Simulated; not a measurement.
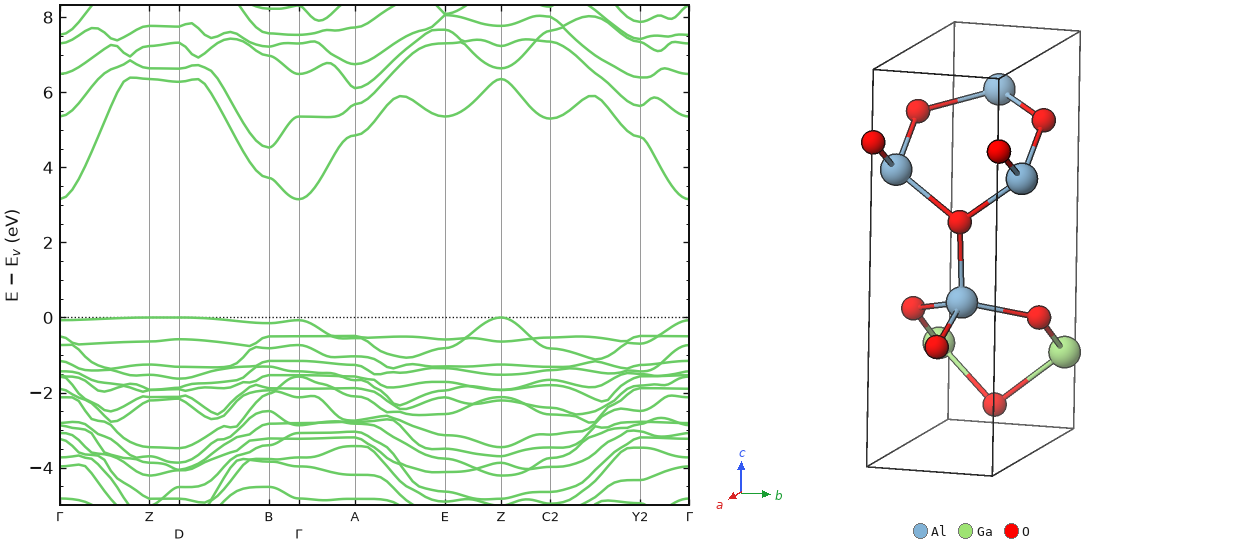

Band structure, beside the structure. Energies are counted from the top of the valence band. The path runs straight from each named point to the next.

The material is Al3GaO6, space group Pm (No. 6), 10 atoms in the cell.

Method: DFT PBE, scalar-relativistic, plane waves, PAW, no spin polarisation, 4×8×4 k mesh, 420 eV cutoff, Gaussian smearing of 0.02 eV.

Is there a gap? Give its size, its kind and where the band edges lie.

Answer. The bands leave a gap. The gap along this path is 3.15 eV and indirect, from the valence-band top at Z to the conduction-band bottom at Γ; the smallest direct gap is 3.22 eV, at Γ.

What are the direct gaps at E, Γ and Z?

Answer. The direct gaps are 5.94 eV at E, 3.22 eV at Γ and 6.35 eV at Z.

The structure is an invented one, so it need not be a known or stable phase.

Timing: the PBE single point behind this (10 atoms in its input) took 1.9 min of wall time on one thread of AMD EPYC 9R45 (Zen 5), with a peak memory of 0.83 GiB. The host was shared with other jobs. The program was a development build.
